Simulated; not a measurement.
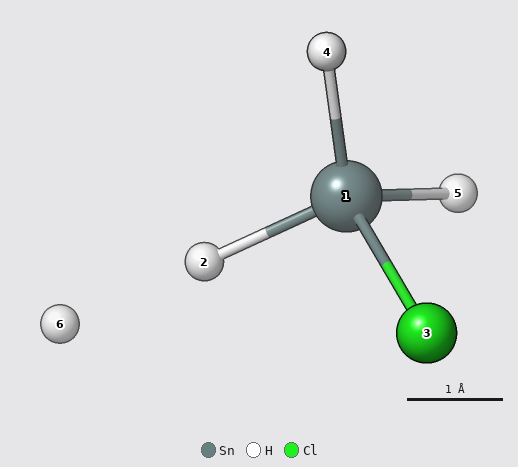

**Figure 1.** The structure as given in the input (ball-and-stick view, seen at a tilt; atoms are numbered from 1 in the order of the input). Sticks mark near contacts. Bond lengths as drawn: Cl–Sn 2.36 Å and H–Sn 1.71 to 1.73 Å.

# Molecular dynamics, with input and output: SnH₄Cl (part 1 of 3)

SnH₄Cl, multiplicity 2, computed with UKS PBE0/def2-SVP.

It belongs to a series of runs on one base structure; here: dynamics from the highest image of the converged band. Figures and captions count atoms from 1; the log counts them from 0 in places.

### The program's output
```
Engine: dft, aarch64-unknown-linux-gnu
Functional definition: PBE0
  parameter a = 0.25
  parameter kappa = 0.804
  parameter beta = 0.06672455060314922
  exchange = (1 - a)*pbe_x(kappa = kappa, mu = beta*pi^2/3) + a*exact_x
  correlation = pbe_c(beta = beta)
757 factors; integrals over basis functions are off by at most 2.9e-4 eV
mean field evaluation 1: about -18408.2195 eV, gradient 9.5e0 eV
mean field evaluation 2: about -18408.3909 eV, gradient 9.6e0 eV
mean field evaluation 4: about -18408.8998 eV, gradient 3.7e-1 eV
mean field evaluation 8: about -18408.9182 eV, gradient 9.1e-3 eV
mean field evaluation 16: about -18408.9182 eV, gradient 1.5e-5 eV
mean field -18408.91822323 eV, -676.5152666907 hartree, gradient 1.5e-5 eV, S^2 0.752235; 0 other end points of the search recorded, 0 dependent functions left out
the calculation of the forces begins
reference -18408.91825478 eV, -676.5152678503 hartree; 22, 21 occupied and 42, 43 virtual orbitals, 757 factors
md step     0: t =     0.00 fs  T =   100.0 K  F+E_penalty+E_count = -18408.91822323 eV  E_kin = 0.051704 eV  conserved = -18408.86651923 eV  (29 SCF iters)
these checks for a lower state are left out or cut short: starts, cluster_reference, orbital_swaps, neighbouring_geometries, increment
757 factors; integrals over basis functions are off by at most 2.9e-4 eV
mean field -18408.91756357 eV, -676.5152424489 hartree, gradient 1.2e-5 eV, S^2 0.752320; 0 other end points of the search recorded, 0 dependent functions left out
the calculation of the forces begins
reference -18408.91759513 eV, -676.5152436084 hartree; 22, 21 occupied and 42, 43 virtual orbitals, 757 factors
md step     1: t =     0.50 fs  T =    98.7 K  F+E_penalty+E_count = -18408.91756357 eV  E_kin = 0.051048 eV  conserved = -18408.86651527 eV  (32 SCF iters)
[... from here on the SCF iterations and repeated set-up lines of each step are left out, up to the last step ...]
md step     2: t =     1.00 fs  T =    94.8 K  F+E_penalty+E_count = -18408.91553353 eV  E_kin = 0.049032 eV  conserved = -18408.86650119 eV  (24 SCF iters)
md step     3: t =     1.50 fs  T =    88.7 K  F+E_penalty+E_count = -18408.91236035 eV  E_kin = 0.045882 eV  conserved = -18408.86647853 eV  (25 SCF iters)
md step     4: t =     2.00 fs  T =    81.1 K  F+E_penalty+E_count = -18408.90840614 eV  E_kin = 0.041956 eV  conserved = -18408.86645017 eV  (25 SCF iters)
md step     5: t =     2.50 fs  T =    72.9 K  F+E_penalty+E_count = -18408.90412181 eV  E_kin = 0.037702 eV  conserved = -18408.86642001 eV  (25 SCF iters)
md step     6: t =     3.00 fs  T =    65.0 K  F+E_penalty+E_count = -18408.89998551 eV  E_kin = 0.033593 eV  conserved = -18408.86639240 eV  (25 SCF iters)
md step     7: t =     3.50 fs  T =    58.1 K  F+E_penalty+E_count = -18408.89643443 eV  E_kin = 0.030063 eV  conserved = -18408.86637142 eV  (26 SCF iters)
md step     8: t =     4.00 fs  T =    53.1 K  F+E_penalty+E_count = -18408.89380127 eV  E_kin = 0.027441 eV  conserved = -18408.86636000 eV  (25 SCF iters)
md step     9: t =     4.50 fs  T =    50.1 K  F+E_penalty+E_count = -18408.89226719 eV  E_kin = 0.025908 eV  conserved = -18408.86635961 eV  (25 SCF iters)
md step    10: t =     5.00 fs  T =    49.3 K  F+E_penalty+E_count = -18408.89183929 eV  E_kin = 0.025469 eV  conserved = -18408.86636981 eV  (25 SCF iters)
md step    11: t =     5.50 fs  T =    50.2 K  F+E_penalty+E_count = -18408.89235705 eV  E_kin = 0.025969 eV  conserved = -18408.86638846 eV  (25 SCF iters)
md step    12: t =     6.00 fs  T =    52.4 K  F+E_penalty+E_count = -18408.89352569 eV  E_kin = 0.027114 eV  conserved = -18408.86641215 eV  (25 SCF iters)
md step    13: t =     6.50 fs  T =    55.2 K  F+E_penalty+E_count = -18408.89496917 eV  E_kin = 0.028532 eV  conserved = -18408.86643692 eV  (25 SCF iters)
md step    14: t =     7.00 fs  T =    57.7 K  F+E_penalty+E_count = -18408.89629249 eV  E_kin = 0.029834 eV  conserved = -18408.86645895 eV  (24 SCF iters)
md step    15: t =     7.50 fs  T =    59.3 K  F+E_penalty+E_count = -18408.89714180 eV  E_kin = 0.030667 eV  conserved = -18408.86647517 eV  (24 SCF iters)
md step    16: t =     8.00 fs  T =    59.5 K  F+E_penalty+E_count = -18408.89725317 eV  E_kin = 0.030769 eV  conserved = -18408.86648369 eV  (24 SCF iters)
md step    17: t =     8.50 fs  T =    58.0 K  F+E_penalty+E_count = -18408.89648379 eV  E_kin = 0.030000 eV  conserved = -18408.86648383 eV  (24 SCF iters)
md step    18: t =     9.00 fs  T =    54.8 K  F+E_penalty+E_count = -18408.89482345 eV  E_kin = 0.028347 eV  conserved = -18408.86647610 eV  (25 SCF iters)
md step    19: t =     9.50 fs  T =    50.1 K  F+E_penalty+E_count = -18408.89238772 eV  E_kin = 0.025926 eV  conserved = -18408.86646190 eV  (25 SCF iters)
md step    20: t =    10.00 fs  T =    44.4 K  F+E_penalty+E_count = -18408.88939646 eV  E_kin = 0.022953 eV  conserved = -18408.86644323 eV  (25 SCF iters)
md step    21: t =    10.50 fs  T =    38.1 K  F+E_penalty+E_count = -18408.88614246 eV  E_kin = 0.019720 eV  conserved = -18408.86642238 eV  (25 SCF iters)
md step    22: t =    11.00 fs  T =    32.0 K  F+E_penalty+E_count = -18408.88295502 eV  E_kin = 0.016553 eV  conserved = -18408.86640167 eV  (28 SCF iters)
md step    23: t =    11.50 fs  T =    26.7 K  F+E_penalty+E_count = -18408.88016292 eV  E_kin = 0.013780 eV  conserved = -18408.86638321 eV  (24 SCF iters)
md step    24: t =    12.00 fs  T =    22.6 K  F+E_penalty+E_count = -18408.87805990 eV  E_kin = 0.011691 eV  conserved = -18408.86636882 eV  (24 SCF iters)
md step    25: t =    12.50 fs  T =    20.3 K  F+E_penalty+E_count = -18408.87687530 eV  E_kin = 0.010515 eV  conserved = -18408.86635992 eV  (22 SCF iters)
md step    26: t =    13.00 fs  T =    20.1 K  F+E_penalty+E_count = -18408.87675149 eV  E_kin = 0.010394 eV  conserved = -18408.86635739 eV  (22 SCF iters)
md step    27: t =    13.50 fs  T =    22.0 K  F+E_penalty+E_count = -18408.87772943 eV  E_kin = 0.011368 eV  conserved = -18408.86636154 eV  (22 SCF iters)
md step    28: t =    14.00 fs  T =    25.9 K  F+E_penalty+E_count = -18408.87974347 eV  E_kin = 0.013371 eV  conserved = -18408.86637210 eV  (22 SCF iters)
md step    29: t =    14.50 fs  T =    31.4 K  F+E_penalty+E_count = -18408.88262608 eV  E_kin = 0.016238 eV  conserved = -18408.86638818 eV  (22 SCF iters)
md step    30: t =    15.00 fs  T =    38.1 K  F+E_penalty+E_count = -18408.88612302 eV  E_kin = 0.019715 eV  conserved = -18408.86640820 eV  (25 SCF iters)
md step    31: t =    15.50 fs  T =    45.4 K  F+E_penalty+E_count = -18408.88991864 eV  E_kin = 0.023489 eV  conserved = -18408.86642999 eV  (25 SCF iters)
md step    32: t =    16.00 fs  T =    52.6 K  F+E_penalty+E_count = -18408.89366988 eV  E_kin = 0.027219 eV  conserved = -18408.86645110 eV  (25 SCF iters)
md step    33: t =    16.50 fs  T =    59.1 K  F+E_penalty+E_count = -18408.89704649 eV  E_kin = 0.030578 eV  conserved = -18408.86646885 eV  (25 SCF iters)
md step    34: t =    17.00 fs  T =    64.4 K  F+E_penalty+E_count = -18408.89977309 eV  E_kin = 0.033292 eV  conserved = -18408.86648078 eV  (25 SCF iters)
md step    35: t =    17.50 fs  T =    68.0 K  F+E_penalty+E_count = -18408.90166759 eV  E_kin = 0.035183 eV  conserved = -18408.86648505 eV  (25 SCF iters)
md step    36: t =    18.00 fs  T =    70.0 K  F+E_penalty+E_count = -18408.90266958 eV  E_kin = 0.036189 eV  conserved = -18408.86648077 eV  (25 SCF iters)
md step    37: t =    18.50 fs  T =    70.4 K  F+E_penalty+E_count = -18408.90285297 eV  E_kin = 0.036385 eV  conserved = -18408.86646838 eV  (25 SCF iters)
md step    38: t =    19.00 fs  T =    69.6 K  F+E_penalty+E_count = -18408.90241828 eV  E_kin = 0.035969 eV  conserved = -18408.86644968 eV  (25 SCF iters)
md step    39: t =    19.50 fs  T =    68.1 K  F+E_penalty+E_count = -18408.90166374 eV  E_kin = 0.035236 eV  conserved = -18408.86642765 eV  (26 SCF iters)
md step    40: t =    20.00 fs  T =    66.8 K  F+E_penalty+E_count = -18408.90093789 eV  E_kin = 0.034532 eV  conserved = -18408.86640602 eV  (26 SCF iters)
md step    41: t =    20.50 fs  T =    66.1 K  F+E_penalty+E_count = -18408.90058112 eV  E_kin = 0.034193 eV  conserved = -18408.86638859 eV  (24 SCF iters)
md step    42: t =    21.00 fs  T =    66.7 K  F+E_penalty+E_count = -18408.90086624 eV  E_kin = 0.034488 eV  conserved = -18408.86637849 eV  (25 SCF iters)
md step    43: t =    21.50 fs  T =    68.8 K  F+E_penalty+E_count = -18408.90194994 eV  E_kin = 0.035572 eV  conserved = -18408.86637747 eV  (25 SCF iters)
md step    44: t =    22.00 fs  T =    72.4 K  F+E_penalty+E_count = -18408.90384504 eV  E_kin = 0.037459 eV  conserved = -18408.86638572 eV  (25 SCF iters)
md step    45: t =    22.50 fs  T =    77.4 K  F+E_penalty+E_count = -18408.90641882 eV  E_kin = 0.040017 eV  conserved = -18408.86640157 eV  (25 SCF iters)
md step    46: t =    23.00 fs  T =    83.2 K  F+E_penalty+E_count = -18408.90941828 eV  E_kin = 0.042996 eV  conserved = -18408.86642203 eV  (28 SCF iters)
md step    47: t =    23.50 fs  T =    89.1 K  F+E_penalty+E_count = -18408.91251645 eV  E_kin = 0.046073 eV  conserved = -18408.86644348 eV  (25 SCF iters)
md step    48: t =    24.00 fs  T =    94.6 K  F+E_penalty+E_count = -18408.91536991 eV  E_kin = 0.048908 eV  conserved = -18408.86646217 eV  (25 SCF iters)
md step    49: t =    24.50 fs  T =    99.0 K  F+E_penalty+E_count = -18408.91767698 eV  E_kin = 0.051202 eV  conserved = -18408.86647501 eV  (25 SCF iters)
md step    50: t =    25.00 fs  T =   102.0 K  F+E_penalty+E_count = -18408.91922660 eV  E_kin = 0.052747 eV  conserved = -18408.86648000 eV  (25 SCF iters)
md step    51: t =    25.50 fs  T =   103.4 K  F+E_penalty+E_count = -18408.91993054 eV  E_kin = 0.053454 eV  conserved = -18408.86647645 eV  (24 SCF iters)
md step    52: t =    26.00 fs  T =   103.2 K  F+E_penalty+E_count = -18408.91983633 eV  E_kin = 0.053372 eV  conserved = -18408.86646470 eV  (25 SCF iters)
md step    53: t =    26.50 fs  T =   101.9 K  F+E_penalty+E_count = -18408.91912189 eV  E_kin = 0.052676 eV  conserved = -18408.86644612 eV  (25 SCF iters)
md step    54: t =    27.00 fs  T =    99.9 K  F+E_penalty+E_count = -18408.91807498 eV  E_kin = 0.051652 eV  conserved = -18408.86642261 eV  (25 SCF iters)
md step    55: t =    27.50 fs  T =    98.0 K  F+E_penalty+E_count = -18408.91706297 eV  E_kin = 0.050667 eV  conserved = -18408.86639637 eV  (25 SCF iters)
md step    56: t =    28.00 fs  T =    97.0 K  F+E_penalty+E_count = -18408.91649846 eV  E_kin = 0.050129 eV  conserved = -18408.86636969 eV  (26 SCF iters)
md step    57: t =    28.50 fs  T =    97.6 K  F+E_penalty+E_count = -18408.91680503 eV  E_kin = 0.050461 eV  conserved = -18408.86634390 eV  (26 SCF iters)
md step    58: t =    29.00 fs  T =   100.7 K  F+E_penalty+E_count = -18408.91839057 eV  E_kin = 0.052070 eV  conserved = -18408.86632033 eV  (26 SCF iters)
md step    59: t =    29.50 fs  T =   107.0 K  F+E_penalty+E_count = -18408.92162773 eV  E_kin = 0.055328 eV  conserved = -18408.86629934 eV  (26 SCF iters)
md step    60: t =    30.00 fs  T =   117.1 K  F+E_penalty+E_count = -18408.92684792 eV  E_kin = 0.060568 eV  conserved = -18408.86628037 eV  (25 SCF iters)
md step    61: t =    30.50 fs  T =   131.7 K  F+E_penalty+E_count = -18408.93435001 eV  E_kin = 0.068088 eV  conserved = -18408.86626153 eV  (26 SCF iters)
md step    62: t =    31.00 fs  T =   151.2 K  F+E_penalty+E_count = -18408.94442842 eV  E_kin = 0.078189 eV  conserved = -18408.86623973 eV  (27 SCF iters)
md step    63: t =    31.50 fs  T =   176.4 K  F+E_penalty+E_count = -18408.95742310 eV  E_kin = 0.091213 eV  conserved = -18408.86620994 eV  (26 SCF iters)
md step    64: t =    32.00 fs  T =   208.2 K  F+E_penalty+E_count = -18408.97379889 eV  E_kin = 0.107634 eV  conserved = -18408.86616527 eV  (26 SCF iters)
md step    65: t =    32.50 fs  T =   247.9 K  F+E_penalty+E_count = -18408.99425901 eV  E_kin = 0.128164 eV  conserved = -18408.86609484 eV  (31 SCF iters)
md step    66: t =    33.00 fs  T =   297.7 K  F+E_penalty+E_count = -18409.01990784 eV  E_kin = 0.153922 eV  conserved = -18408.86598561 eV  (31 SCF iters)
md step    67: t =    33.50 fs  T =   361.0 K  F+E_penalty+E_count = -18409.05246317 eV  E_kin = 0.186642 eV  conserved = -18408.86582165 eV  (31 SCF iters)
md step    68: t =    34.00 fs  T =   442.8 K  F+E_penalty+E_count = -18409.09451463 eV  E_kin = 0.228925 eV  conserved = -18408.86558955 eV  (28 SCF iters)
md step    69: t =    34.50 fs  T =   550.2 K  F+E_penalty+E_count = -18409.14975556 eV  E_kin = 0.284459 eV  conserved = -18408.86529645 eV  (29 SCF iters)
md step    70: t =    35.00 fs  T =   692.2 K  F+E_penalty+E_count = -18409.22292702 eV  E_kin = 0.357904 eV  conserved = -18408.86502347 eV  (30 SCF iters)
md step    71: t =    35.50 fs  T =   877.4 K  F+E_penalty+E_count = -18409.31869717 eV  E_kin = 0.453637 eV  conserved = -18408.86506024 eV  (30 SCF iters)
md step    72: t =    36.00 fs  T =  1105.2 K  F+E_penalty+E_count = -18409.43757702 eV  E_kin = 0.571413 eV  conserved = -18408.86616409 eV  (29 SCF iters)
md step    73: t =    36.50 fs  T =  1345.3 K  F+E_penalty+E_count = -18409.56540026 eV  E_kin = 0.695573 eV  conserved = -18408.86982684 eV  (28 SCF iters)
md step    74: t =    37.00 fs  T =  1501.1 K  F+E_penalty+E_count = -18409.65382528 eV  E_kin = 0.776135 eV  conserved = -18408.87769025 eV  (28 SCF iters)
md step    75: t =    37.50 fs  T =  1386.9 K  F+E_penalty+E_count = -18409.60457423 eV  E_kin = 0.717107 eV  conserved = -18408.88746701 eV  (27 SCF iters)
md step    76: t =    38.00 fs  T =   850.1 K  F+E_penalty+E_count = -18409.32328149 eV  E_kin = 0.439554 eV  conserved = -18408.88372768 eV  (28 SCF iters)
md step    77: t =    38.50 fs  T =   176.3 K  F+E_penalty+E_count = -18408.94442890 eV  E_kin = 0.091179 eV  conserved = -18408.85324949 eV  (27 SCF iters)
md step    78: t =    39.00 fs  T =   122.5 K  F+E_penalty+E_count = -18408.91194419 eV  E_kin = 0.063358 eV  conserved = -18408.84858632 eV  (23 SCF iters)
md step    79: t =    39.50 fs  T =   782.3 K  F+E_penalty+E_count = -18409.28483514 eV  E_kin = 0.404470 eV  conserved = -18408.88036510 eV  (26 SCF iters)
md step    80: t =    40.00 fs  T =  1410.4 K  F+E_penalty+E_count = -18409.61809176 eV  E_kin = 0.729227 eV  conserved = -18408.88886426 eV  (27 SCF iters)
md step    81: t =    40.50 fs  T =  1608.3 K  F+E_penalty+E_count = -18409.71150024 eV  E_kin = 0.831563 eV  conserved = -18408.87993716 eV  (27 SCF iters)
md step    82: t =    41.00 fs  T =  1487.3 K  F+E_penalty+E_count = -18409.64037617 eV  E_kin = 0.768997 eV  conserved = -18408.87137933 eV  (27 SCF iters)
md step    83: t =    41.50 fs  T =  1244.3 K  F+E_penalty+E_count = -18409.51037129 eV  E_kin = 0.643366 eV  conserved = -18408.86700563 eV  (27 SCF iters)
md step    84: t =    42.00 fs  T =   994.5 K  F+E_penalty+E_count = -18409.37964084 eV  E_kin = 0.514179 eV  conserved = -18408.86546178 eV  (30 SCF iters)
md step    85: t =    42.50 fs  T =   780.4 K  F+E_penalty+E_count = -18409.26869132 eV  E_kin = 0.403496 eV  conserved = -18408.86519485 eV  (31 SCF iters)
md step    86: t =    43.00 fs  T =   609.2 K  F+E_penalty+E_count = -18409.18032072 eV  E_kin = 0.314968 eV  conserved = -18408.86535278 eV  (30 SCF iters)
md step    87: t =    43.50 fs  T =   475.5 K  F+E_penalty+E_count = -18409.11145930 eV  E_kin = 0.245872 eV  conserved = -18408.86558688 eV  (30 SCF iters)
md step    88: t =    44.00 fs  T =   372.0 K  F+E_penalty+E_count = -18409.05813698 eV  E_kin = 0.192349 eV  conserved = -18408.86578767 eV  (28 SCF iters)
md step    89: t =    44.50 fs  T =   292.2 K  F+E_penalty+E_count = -18409.01703323 eV  E_kin = 0.151097 eV  conserved = -18408.86593644 eV  (26 SCF iters)
md step    90: t =    45.00 fs  T =   231.4 K  F+E_penalty+E_count = -18408.98570822 eV  E_kin = 0.119667 eV  conserved = -18408.86604158 eV  (26 SCF iters)
md step    91: t =    45.50 fs  T =   186.3 K  F+E_penalty+E_count = -18408.96244203 eV  E_kin = 0.096326 eV  conserved = -18408.86611623 eV  (25 SCF iters)
md step    92: t =    46.00 fs  T =   154.4 K  F+E_penalty+E_count = -18408.94601718 eV  E_kin = 0.079847 eV  conserved = -18408.86617064 eV  (26 SCF iters)
md step    93: t =    46.50 fs  T =   134.1 K  F+E_penalty+E_count = -18408.93554895 eV  E_kin = 0.069338 eV  conserved = -18408.86621098 eV  (25 SCF iters)
md step    94: t =    47.00 fs  T =   124.1 K  F+E_penalty+E_count = -18408.93038392 eV  E_kin = 0.064145 eV  conserved = -18408.86623941 eV  (25 SCF iters)
md step    95: t =    47.50 fs  T =   123.4 K  F+E_penalty+E_count = -18408.93006636 eV  E_kin = 0.063813 eV  conserved = -18408.86625382 eV  (27 SCF iters)
md step    96: t =    48.00 fs  T =   131.8 K  F+E_penalty+E_count = -18408.93437148 eV  E_kin = 0.068124 eV  conserved = -18408.86624783 eV  (32 SCF iters)
md step    97: t =    48.50 fs  T =   149.3 K  F+E_penalty+E_count = -18408.94340685 eV  E_kin = 0.077197 eV  conserved = -18408.86621025 eV  (32 SCF iters)
md step    98: t =    49.00 fs  T =   177.3 K  F+E_penalty+E_count = -18408.95779039 eV  E_kin = 0.091666 eV  conserved = -18408.86612407 eV  (31 SCF iters)
md step    99: t =    49.50 fs  T =   218.5 K  F+E_penalty+E_count = -18408.97891983 eV  E_kin = 0.112954 eV  conserved = -18408.86596571 eV  (31 SCF iters)
md step   100: t =    50.00 fs  T =   277.8 K  F+E_penalty+E_count = -18409.00934843 eV  E_kin = 0.143643 eV  conserved = -18408.86570536 eV  (31 SCF iters)
md step   101: t =    50.50 fs  T =   363.5 K  F+E_penalty+E_count = -18409.05326279 eV  E_kin = 0.187949 eV  conserved = -18408.86531382 eV  (32 SCF iters)
md step   102: t =    51.00 fs  T =   487.7 K  F+E_penalty+E_count = -18409.11696432 eV  E_kin = 0.252175 eV  conserved = -18408.86478913 eV  (32 SCF iters)
md step   103: t =    51.50 fs  T =   666.7 K  F+E_penalty+E_count = -18409.20895548 eV  E_kin = 0.344717 eV  conserved = -18408.86423851 eV  (32 SCF iters)
md step   104: t =    52.00 fs  T =   917.4 K  F+E_penalty+E_count = -18409.33843015 eV  E_kin = 0.474355 eV  conserved = -18408.86407527 eV  (31 SCF iters)
md step   105: t =    52.50 fs  T =  1245.5 K  F+E_penalty+E_count = -18409.50933561 eV  E_kin = 0.643961 eV  conserved = -18408.86537494 eV  (32 SCF iters)
md step   106: t =    53.00 fs  T =  1614.7 K  F+E_penalty+E_count = -18409.70511694 eV  E_kin = 0.834886 eV  conserved = -18408.87023091 eV  (29 SCF iters)
md step   107: t =    53.50 fs  T =  1894.1 K  F+E_penalty+E_count = -18409.86047227 eV  E_kin = 0.979348 eV  conserved = -18408.88112423 eV  (27 SCF iters)
md step   108: t =    54.00 fs  T =  1818.2 K  F+E_penalty+E_count = -18409.83556162 eV  E_kin = 0.940085 eV  conserved = -18408.89547662 eV  (26 SCF iters)
md step   109: t =    54.50 fs  T =  1153.8 K  F+E_penalty+E_count = -18409.48655973 eV  E_kin = 0.596580 eV  conserved = -18408.88997977 eV  (27 SCF iters)
md step   110: t =    55.00 fs  T =   324.3 K  F+E_penalty+E_count = -18409.01149847 eV  E_kin = 0.167690 eV  conserved = -18408.84380822 eV  (27 SCF iters)
md step   111: t =    55.50 fs  T =   398.3 K  F+E_penalty+E_count = -18409.05399733 eV  E_kin = 0.205946 eV  conserved = -18408.84805100 eV  (29 SCF iters)
md step   112: t =    56.00 fs  T =  1293.8 K  F+E_penalty+E_count = -18409.56173537 eV  E_kin = 0.668934 eV  conserved = -18408.89280112 eV  (26 SCF iters)
```

The PBE0/def2-SVP dynamics run behind this (6 atoms in its input) needed 12 min (wall time) on one thread of Arm Neoverse V1, with a peak memory of 0.16 GiB. Command: `dft run input.yaml --threads 1 --pin off --max-ram 2048MiB --backend cpu --events-out ev --progress --plain --runs-dir out`. The host was shared, and the program was a development build.
